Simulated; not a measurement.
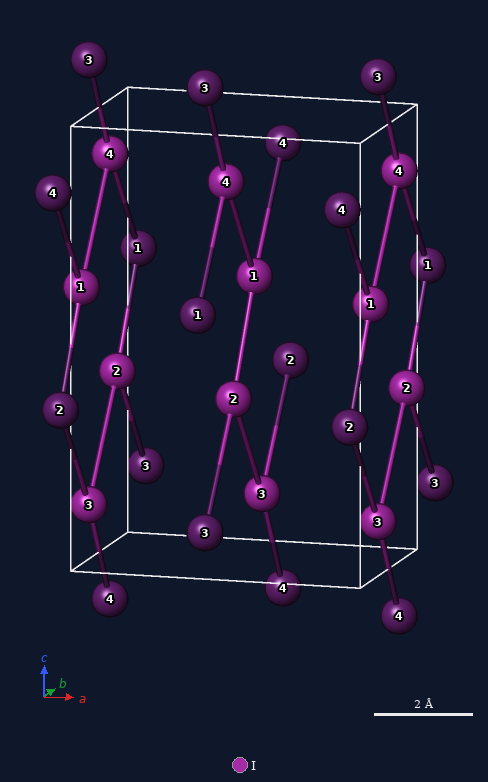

The structure as given in the input (ball-and-stick view of the cell 2 times as large as that of the calculation, set on its symmetry axes, seen slightly off an axis; neighbours outside the cell are drawn fainter; atoms are numbered from 1 in the order of the input). Near neighbours in the crystal (not all of them lie inside the picture): I has 3 I at 2.73 to 3.15 Å.

I: geometry relaxation (part 1 of 2)

System: I (Cmce, 4 atoms in the cell).
Method: DFT PBEsol, scalar-relativistic, plane waves, PAW, no spin polarisation.

Figures and captions count atoms from 1; the log counts them from 0 in places.

## The program's output
```
Engine: dft, x86_64-unknown-linux-gnu
Pseudopotentials: kind: paw
Pseudopotential: I, paw, valence charge 17, recommended cutoff 420 eV (normal), I.paw
Functional definition: PBEsol
  exchange = pbesol_x
  correlation = pbesol_c
Crystal: 4 atoms, lattice volume = 118.571 Å³
Basis set: ecut = 420 eV, 2303 PW (Γ), exchange–correlation on 50×50×128 points (8 copies of the dense FFT grid, shifted against one another)
Bands: 41, of which v1, the nominal top of the filled ones, is band 34 counted from 1 (33 counted from 0)
Symmetry: 8 space group operations
Space group: Cmce (ITA 64), of the structure as read, at distance tolerance 4.9e-5 Å
k-points: 26 of 72
Non-local potential: I, projectors of the file, l = 0: 2, l = 1: 2, l = 2: 2, l = 3: 2
PAW form: soft (Blöchl's): semilocal exchange-correlation on the pseudo side does not see the compensation charge
PAW frozen core: I, regenerated for the run's functional, and the local potential with it (the file was generated under x = pbe(κ = 0.804, μ = 0.2195149727645171), c = pbe(β = 0.06672455060314922))
PAW one-centre angular grid: I, 590 points (default); XC on 64 Gauss nodes
Initial density: superposition of atomic densities (neutral atoms: chi_scale 0, normalization atom), corrected by the library's trained network
Initial wavefunctions: pseudopotential atomic-orbital guess
Functional: x = pbesol(κ = 0.804, μ = 0.12345679012345678), c = pbesol(β = 0.046)
SCF iter   1: F=—  HF=-29728.396196 eV  |F-HF|=—  |Δ(HF+E_count)|=         —  Δρ=2.41e-3  dr2=5.40e-3  ethr=1.77e-3  ⟨swp⟩=9.2  Hψ=5092  notcnv=0  defer=15
preconditioner: auto → Resta (q_TF=auto, 2.487 Å⁻¹)  ε∞=3.8  [insulator: Δε(μ)=0.453 eV  Ē_g=10.799 eV  σ=0.100 eV  W_gap=1.00  n_scr=36 (ndim 8)  ℏωp=18.0 eV  f_vac=0.000  D(μ)=0.00/eV (n_scr^D=0)  ε∞_Penn≈3.8]
SCF iter   2: F=—  HF=-29728.394710 eV  |F-HF|=—  |Δ(HF+E_count)|=   1.49e-3  Δρ=1.53e-3  dr2=2.26e-3  ethr=7.95e-6  ⟨swp⟩=2.5  Hψ=1921  notcnv=0  defer=16
SCF iter   3: F=—  HF=-29728.394915 eV  |F-HF|=—  |Δ(HF+E_count)|=   2.05e-4  Δρ=5.75e-4  dr2=3.23e-4  ethr=3.32e-6  ⟨swp⟩=2.0  Hψ=1899  notcnv=0  defer=16
SCF iter   4: F=—  HF=-29728.394683 eV  |F-HF|=—  |Δ(HF+E_count)|=   2.32e-4  Δρ=2.19e-4  dr2=4.91e-5  ethr=4.74e-7  ⟨swp⟩=2.0  Hψ=1899  notcnv=0  defer=16
SCF iter   5: F=—  HF=-29728.394663 eV  |F-HF|=—  |Δ(HF+E_count)|=   1.97e-5  Δρ=2.58e-5  dr2=7.89e-7  ethr=7.23e-8  ⟨swp⟩=2.0  Hψ=1899  notcnv=0  defer=16
SCF iter   6: F=-29728.394663 eV  HF=-29728.394663 eV  |F-HF|=2.15e-8  |Δ(HF+E_count)|=   1.39e-7  Δρ=7.90e-6  dr2=7.49e-8  ethr=1.47e-10  ⟨swp⟩=12.6  Hψ=5229  notcnv=0
SCF 1 converged in 6 iterations: F = -29728.394663 eV  dr2 = 7.49e-8
  greatest PAW one-centre occupation: 0.999 electrons in one spin orbital (limit 2), on the I atom at site 3 (counted from 0), in its partial waves of l = 2
relax step   1: F+E_penalty+E_count = -29728.39466298 eV  Δ(F+E_penalty+E_count) = +0.000e0 eV  max|allowed force component| = 3.188e-1 eV/Å  Δτ_max = 0.0000 Å  P = +8.705 GPa  Ω = 118.571 Å³  (6 SCF iters, dr2 threshold 1.00e-7 eV, accepted)
Crystal: 4 atoms, lattice volume = 104.455 Å³
Basis set: ecut = 420 eV, 2011 PW (Γ), exchange–correlation on 50×50×128 points (8 copies of the dense FFT grid, shifted against one another)
Initial density: handed on by an earlier stage of this run
Initial wavefunctions: those handed on with the density
iter 1 solved again at ethr=1.60e-5 eV; its pass at ethr=3.10e-3 eV (dr2=1.09e-2 eV) is discarded
SCF iter   1: F=—  HF=-29727.311490 eV  |F-HF|=—  |Δ(HF+E_count)|=         —  Δρ=4.14e-3  dr2=1.11e-2  ethr=1.60e-5  ⟨swp⟩=2.1  Hψ=6024  notcnv=0
preconditioner: auto → Resta (q_TF=auto, 2.540 Å⁻¹)  ε∞=4.0  [insulator: Δε(μ)=0.223 eV  Ē_g=11.186 eV  σ=0.100 eV  W_gap=0.68  n_scr=32 (ndim 8)  ℏωp=19.2 eV  f_vac=0.000  D(μ)=1.02/eV (n_scr^D=2)  ε∞_Penn≈4.0]
SCF iter   2: F=—  HF=-29727.309300 eV  |F-HF|=—  |Δ(HF+E_count)|=   2.19e-3  Δρ=2.15e-3  dr2=3.22e-3  ethr=1.60e-5  ⟨swp⟩=1.0  Hψ=1066  notcnv=0
SCF iter   3: F=—  HF=-29727.308616 eV  |F-HF|=—  |Δ(HF+E_count)|=   6.84e-4  Δρ=2.73e-4  dr2=7.20e-5  ethr=4.73e-6  ⟨swp⟩=2.0  Hψ=1405  notcnv=0
SCF iter   4: F=—  HF=-29727.308630 eV  |F-HF|=—  |Δ(HF+E_count)|=   1.34e-5  Δρ=9.42e-5  dr2=7.37e-6  ethr=1.06e-7  ⟨swp⟩=2.9  Hψ=1959  notcnv=0
iter 5 did not close the SCF: its close was put off for the readings that it lacked (scf_convergence_deferred on its scf_iter line)
SCF iter   5: F=-29727.308631 eV  HF=-29727.308631 eV  |F-HF|=1.33e-7  |Δ(HF+E_count)|=   1.22e-6  Δρ=1.81e-5  dr2=2.78e-7  ethr=1.08e-8  ⟨swp⟩=3.0  Hψ=1952  notcnv=0
SCF iter   6: F=-29727.308631 eV  HF=-29727.308631 eV  |F-HF|=5.09e-11  |Δ(HF+E_count)|=   2.41e-8  Δρ=4.14e-6  dr2=1.37e-8  ethr=4.09e-10  ⟨swp⟩=6.8  Hψ=5218  notcnv=0
SCF 2 converged in 6 iterations: F = -29727.308631 eV  dr2 = 1.37e-8
  greatest PAW one-centre occupation: 1.000 electrons in one spin orbital (limit 2), on the I atom at site 1 (counted from 0), in its partial waves of l = 2
relax step   2: F+E_penalty+E_count = -29727.30863101 eV  Δ(F+E_penalty+E_count) = +1.086e0 eV  max|allowed force component| = 2.467e-1 eV/Å  Δτ_max = 0.0563 Å  P = +18.479 GPa  Ω = 104.455 Å³  energy of the carried Pulay correction = +3.090e-3 eV  (6 SCF iters, dr2 threshold 4.00e-7 eV, accepted)
Crystal: 4 atoms, lattice volume = 107.924 Å³
Basis set: ecut = 420 eV, 2069 PW (Γ), exchange–correlation on 50×50×128 points (8 copies of the dense FFT grid, shifted against one another)
iter 1 solved again at ethr=9.34e-7 eV; its pass at ethr=3.10e-3 eV (dr2=6.35e-4 eV) is discarded
SCF iter   1: F=—  HF=-29727.666784 eV  |F-HF|=—  |Δ(HF+E_count)|=         —  Δρ=8.27e-4  dr2=5.92e-4  ethr=9.34e-7  ⟨swp⟩=3.0  Hψ=5910  notcnv=0
preconditioner: auto → Kerker (q_TF=auto, 2.526 Å⁻¹)  [metal: Δε(μ)=0.093 eV  Ē_g=11.057 eV  σ=0.100 eV  W_gap=0.47  n_scr=32 (ndim 8)  ℏωp=18.9 eV  f_vac=0.000  D(μ)=0.82/eV (n_scr^D=2)]
SCF iter   2: F=—  HF=-29727.666708 eV  |F-HF|=—  |Δ(HF+E_count)|=   7.65e-5  Δρ=5.12e-4  dr2=2.48e-4  ethr=8.70e-7  ⟨swp⟩=1.0  Hψ=1067  notcnv=0
SCF iter   3: F=—  HF=-29727.666662 eV  |F-HF|=—  |Δ(HF+E_count)|=   4.59e-5  Δρ=7.79e-5  dr2=7.95e-6  ethr=3.65e-7  ⟨swp⟩=2.0  Hψ=1408  notcnv=0
SCF iter   4: F=—  HF=-29727.666663 eV  |F-HF|=—  |Δ(HF+E_count)|=   8.07e-7  Δρ=2.52e-5  dr2=7.60e-7  ethr=1.17e-8  ⟨swp⟩=2.0  Hψ=1432  notcnv=0
SCF iter   5: F=-29727.666663 eV  HF=-29727.666663 eV  |F-HF|=7.33e-9  |Δ(HF+E_count)|=   1.44e-7  Δρ=4.79e-6  dr2=2.40e-8  ethr=5.88e-10  ⟨swp⟩=8.3  Hψ=4556  notcnv=0
SCF 3 converged in 5 iterations: F = -29727.666663 eV  dr2 = 2.40e-8
relax step   3: F+E_penalty+E_count = -29727.66666276 eV  Δ(F+E_penalty+E_count) = -3.580e-1 eV  max|allowed force component| = 1.499e-1 eV/Å  Δτ_max = 0.0071 Å  P = +15.211 GPa  Ω = 107.924 Å³  energy of the carried Pulay correction = +2.268e-3 eV  (5 SCF iters, dr2 threshold 4.00e-7 eV, accepted)
Crystal: 4 atoms, lattice volume = 107.957 Å³
Basis set: ecut = 420 eV, 2083 PW (Γ), exchange–correlation on 50×50×128 points (8 copies of the dense FFT grid, shifted against one another)
iter 1 solved again at ethr=2.42e-6 eV; its pass at ethr=3.10e-3 eV (dr2=1.64e-3 eV) is discarded
SCF iter   1: F=—  HF=-29727.674975 eV  |F-HF|=—  |Δ(HF+E_count)|=         —  Δρ=1.63e-3  dr2=1.66e-3  ethr=2.42e-6  ⟨swp⟩=2.3  Hψ=5886  notcnv=0
preconditioner: auto → Resta (q_TF=auto, 2.526 Å⁻¹)  ε∞=3.9  [insulator: Δε(μ)=0.143 eV  Ē_g=11.055 eV  σ=0.100 eV  W_gap=0.51  n_scr=36 (ndim 8)  ℏωp=18.9 eV  f_vac=0.000  D(μ)=1.02/eV (n_scr^D=2)  ε∞_Penn≈3.9]
SCF iter   2: F=—  HF=-29727.674587 eV  |F-HF|=—  |Δ(HF+E_count)|=   3.88e-4  Δρ=7.76e-4  dr2=3.55e-4  ethr=2.42e-6  ⟨swp⟩=2.0  Hψ=1953  notcnv=0
preconditioner: auto → Kerker (q_TF=auto, 2.526 Å⁻¹)  [metal: Δε(μ)=0.141 eV  Ē_g=11.055 eV  σ=0.100 eV  W_gap=0.49  n_scr=36 (ndim 8)  ℏωp=18.9 eV  f_vac=0.000  D(μ)=1.01/eV (n_scr^D=2)]
SCF iter   3: F=—  HF=-29727.674500 eV  |F-HF|=—  |Δ(HF+E_count)|=   8.66e-5  Δρ=1.41e-4  dr2=1.90e-5  ethr=5.22e-7  ⟨swp⟩=2.3  Hψ=1643  notcnv=0
SCF iter   4: F=—  HF=-29727.674499 eV  |F-HF|=—  |Δ(HF+E_count)|=   1.79e-6  Δρ=3.22e-5  dr2=2.02e-6  ethr=2.80e-8  ⟨swp⟩=2.3  Hψ=1361  notcnv=0
iter 5 did not close the SCF: its close was put off for the readings that it lacked (scf_convergence_deferred on its scf_iter line)
SCF iter   5: F=-29727.674498 eV  HF=-29727.674498 eV  |F-HF|=3.72e-8  |Δ(HF+E_count)|=   2.22e-7  Δρ=1.02e-5  dr2=1.14e-7  ethr=2.97e-9  ⟨swp⟩=3.0  Hψ=1971  notcnv=0
SCF iter   6: F=-29727.674498 eV  HF=-29727.674498 eV  |F-HF|=6.68e-9  |Δ(HF+E_count)|=   1.70e-8  Δρ=2.70e-6  dr2=1.29e-8  ethr=1.68e-10  ⟨swp⟩=4.8  Hψ=4384  notcnv=0
SCF 4 converged in 6 iterations: F = -29727.674498 eV  dr2 = 1.29e-8
  greatest PAW one-centre occupation: 1.000 electrons in one spin orbital (limit 2), on the I atom at site 3 (counted from 0), in its partial waves of l = 2
relax step   4: F+E_penalty+E_count = -29727.67449845 eV  Δ(F+E_penalty+E_count) = -7.836e-3 eV  max|allowed force component| = 3.688e-2 eV/Å  Δτ_max = 0.0284 Å  P = +15.108 GPa  Ω = 107.957 Å³  energy of the carried Pulay correction = +2.261e-3 eV  (6 SCF iters, dr2 threshold 4.00e-7 eV, accepted)
Crystal: 4 atoms, lattice volume = 107.528 Å³
Basis set: ecut = 420 eV, 2073 PW (Γ), exchange–correlation on 50×50×128 points (8 copies of the dense FFT grid, shifted against one another)
iter 1 solved again at ethr=2.62e-7 eV; its pass at ethr=3.10e-3 eV (dr2=1.78e-4 eV) is discarded
SCF iter   1: F=—  HF=-29727.639996 eV  |F-HF|=—  |Δ(HF+E_count)|=         —  Δρ=3.61e-4  dr2=1.57e-4  ethr=2.62e-7  ⟨swp⟩=2.6  Hψ=6132  notcnv=0
preconditioner: auto → Resta (q_TF=auto, 2.528 Å⁻¹)  ε∞=3.9  [insulator: Δε(μ)=0.136 eV  Ē_g=11.053 eV  σ=0.100 eV  W_gap=0.59  n_scr=36 (ndim 8)  ℏωp=18.9 eV  f_vac=0.000  D(μ)=1.24/eV (n_scr^D=4)  ε∞_Penn≈3.9]
SCF iter   2: F=—  HF=-29727.639960 eV  |F-HF|=—  |Δ(HF+E_count)|=   3.57e-5  Δρ=1.99e-4  dr2=4.67e-5  ethr=2.31e-7  ⟨swp⟩=2.0  Hψ=1410  notcnv=0
SCF iter   3: F=—  HF=-29727.639946 eV  |F-HF|=—  |Δ(HF+E_count)|=   1.35e-5  Δρ=2.36e-5  dr2=6.76e-7  ethr=6.87e-8  ⟨swp⟩=2.0  Hψ=1429  notcnv=0
iter 4 did not close the SCF: its close was put off for the readings that it lacked (scf_convergence_deferred on its scf_iter line)
SCF iter   4: F=-29727.639946 eV  HF=-29727.639946 eV  |F-HF|=1.12e-8  |Δ(HF+E_count)|=   7.28e-8  Δρ=7.10e-6  dr2=4.00e-8  ethr=9.95e-10  ⟨swp⟩=2.4  Hψ=1673  notcnv=0
iter 5 did not close the SCF: its close was put off for the readings that it lacked (scf_convergence_deferred on its scf_iter line)
SCF iter   5: F=-29727.639946 eV  HF=-29727.639946 eV  |F-HF|=1.16e-9  |Δ(HF+E_count)|=   1.67e-8  Δρ=1.88e-6  dr2=2.38e-9  ethr=5.89e-11  ⟨swp⟩=2.0  Hψ=1945  notcnv=0
SCF iter   6: F=-29727.639946 eV  HF=-29727.639946 eV  |F-HF|=1.82e-11  |Δ(HF+E_count)|=  2.95e-10  Δρ=3.27e-7  dr2=8.57e-11  ethr=3.50e-12  ⟨swp⟩=3.4  Hψ=3937  notcnv=0
SCF 5 converged in 6 iterations: F = -29727.639946 eV  dr2 = 8.57e-11
relax step   5: F+E_penalty+E_count = -29727.63994637 eV  Δ(F+E_penalty+E_count) = +3.455e-2 eV  max|allowed force component| = 4.058e-2 eV/Å  Δτ_max = 0.0010 Å  P = +15.044 GPa  Ω = 107.528 Å³  energy of the carried Pulay correction = +2.360e-3 eV  (6 SCF iters, dr2 threshold 4.00e-7 eV, accepted)
Basis set: ecut = 420 eV, 2073 PW (Γ), exchange–correlation on 48×48×128 points (8 copies of the dense FFT grid, shifted against one another)
Initial wavefunctions: pseudopotential atomic-orbital guess (no wavefunctions were taken with the density)
iter 1 solved again at ethr=1.87e-7 eV; its pass at ethr=3.10e-3 eV (dr2=1.27e-4 eV) is discarded
SCF iter   1: F=—  HF=-29727.637539 eV  |F-HF|=—  |Δ(HF+E_count)|=         —  Δρ=9.95e-5  dr2=1.62e-6  ethr=1.87e-7  ⟨swp⟩=3.1  Hψ=7555  notcnv=0
preconditioner: auto → Resta (q_TF=auto, 2.528 Å⁻¹)  ε∞=3.9  [insulator: Δε(μ)=0.136 eV  Ē_g=11.055 eV  σ=0.100 eV  W_gap=0.58  n_scr=36 (ndim 8)  ℏωp=18.9 eV  f_vac=0.000  D(μ)=1.24/eV (n_scr^D=4)  ε∞_Penn≈3.9]
SCF iter   2: F=—  HF=-29727.637547 eV  |F-HF|=—  |Δ(HF+E_count)|=   8.41e-6  Δρ=4.90e-5  dr2=3.84e-7  ethr=2.38e-9  ⟨swp⟩=2.0  Hψ=1912  notcnv=0
SCF iter   3: F=—  HF=-29727.637548 eV  |F-HF|=—  |Δ(HF+E_count)|=   3.29e-7  Δρ=8.22e-6  dr2=1.83e-8  ethr=5.65e-10  ⟨swp⟩=2.0  Hψ=1937  notcnv=0
iter 4 did not close the SCF: its close was put off for the readings that it lacked (scf_convergence_deferred on its scf_iter line)
SCF iter   4: F=-29727.637548 eV  HF=-29727.637548 eV  |F-HF|=3.64e-12  |Δ(HF+E_count)|=   1.07e-8  Δρ=4.52e-7  dr2=9.86e-11  ethr=2.69e-11  ⟨swp⟩=2.0  Hψ=1444  notcnv=0
iter 5 did not close the SCF: its close was put off for the readings that it lacked (scf_convergence_deferred on its scf_iter line)
SCF iter   5: F=-29727.637548 eV  HF=-29727.637548 eV  |F-HF|=3.64e-12  |Δ(HF+E_count)|=  2.18e-11  Δρ=8.98e-8  dr2=6.67e-12  ethr=1.00e-12  ⟨swp⟩=2.0  Hψ=1180  notcnv=0
SCF iter   6: F=-29727.637548 eV  HF=-29727.637548 eV  |F-HF|=3.64e-12  |Δ(HF+E_count)|=  7.28e-12  Δρ=3.14e-8  dr2=6.10e-13  ethr=1.00e-12  ⟨swp⟩=5.8  Hψ=3572  notcnv=0
SCF 6 converged in 6 iterations: F = -29727.637548 eV  dr2 = 6.10e-13
relax step   6: F+E_penalty+E_count = -29727.63754769 eV  Δ(F+E_penalty+E_count) = +2.399e-3 eV  max|allowed force component| = 4.039e-2 eV/Å  Δτ_max = 0.0000 Å  P = +15.041 GPa  Ω = 107.528 Å³  stress off target by 1.92e-1 GPa  SCF on the basis re-selected at this cell (its energy is not comparable with the rows above)  (6 SCF iters)
```

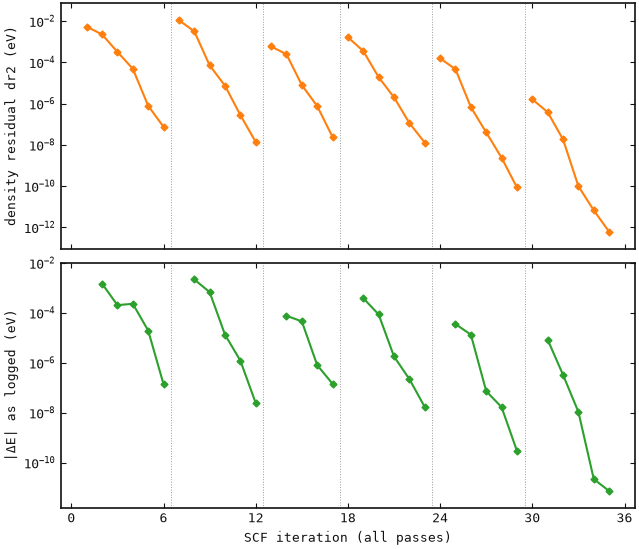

Convergence of the self-consistent field: density residual dr2 and size of the energy change against the SCF iteration. The dotted lines part the SCF passes of the relaxation: geometry steps, rejected trials and re-solves on a re-selected basis. The 6 passes take 5 to 6 iterations each, 35 in all.

Cost: the PBEsol cell relaxation behind this (4 atoms in its input) needed 1.7 min of wall time on 2 threads of Intel Xeon at 2.5 GHz (Skylake/Cascade Lake), with a peak memory of 0.45 GiB. The command was `dft run input.yaml --threads 2 --pin off --max-ram 5120MiB --backend cpu --events-out ev --progress --plain --runs-dir out`. The host was shared, and the program was a development build.
